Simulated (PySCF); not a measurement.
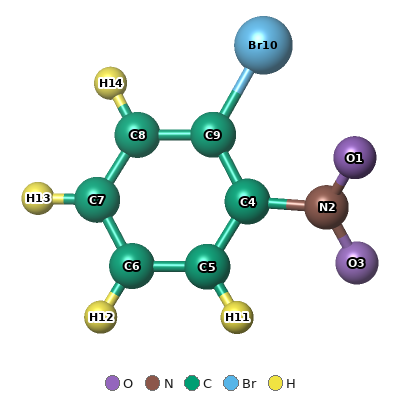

Structure of C₆H₄BrNO₂, SMILES O=[N+]([O-])c1ccccc1Br.

Kohn-Sham orbital energies near the frontier, CAM-B3LYP/def2-SVPD (IEF-PCM chloroform) in PySCF 2.14.0, at a PBE0-D3(BJ)/def2-SVP geometry (no frequency check); empty levels in grey, levels within 0.03 eV side by side.

### Where do the frontier orbitals lie?

HOMO at −8.77 eV, LUMO at −1.59 eV, 7.18 eV apart.

### On which atoms do HOMO and LUMO mostly sit?

HOMO: Br10 34 %, C9 17 %, C6 16 %. LUMO: N2 27 %, O1/O3 22 % each (Löwdin shares).

### List the levels with the atoms that carry most of them (a dash for levels above zero or within 0.03 eV of another, where shares mean little).

| orbital | energy (eV) | Löwdin shares |
| --- | --- | --- |
| LUMO+1 | −0.01 | C8 18 %, C9 18 %, C6 18 % |
| LUMO | −1.59 | N2 27 %, O1/O3 22 % each |
| HOMO | −8.77 | Br10 34 %, C9 17 %, C6 16 % |
| HOMO−1 | −9.40 | C4 20 %, C7 19 %, C8 16 % |
| HOMO−2 | −9.76 | Br10 67 %, O1 12 %, C9 7 % |

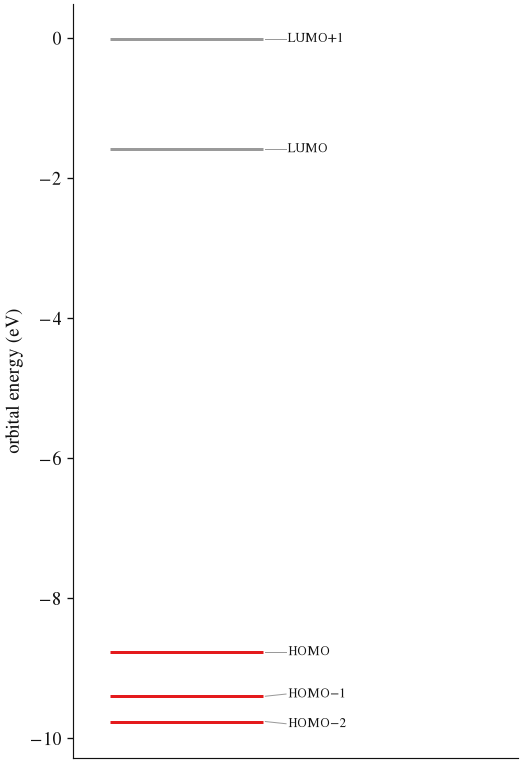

Known limits of this run: spin-orbit coupling is left out, and with Br it can shift these levels and split any degenerate set; one conformer of a flexible molecule; empty levels above zero depend strongly on the basis.

Time and hardware: the TDDFT CAM-B3LYP/def2-SVPD run behind this (14 atoms in its input) took 74 s on one thread of Arm Neoverse V1, with a peak memory of 1.5 GiB. The host was shared, so the time is rough.
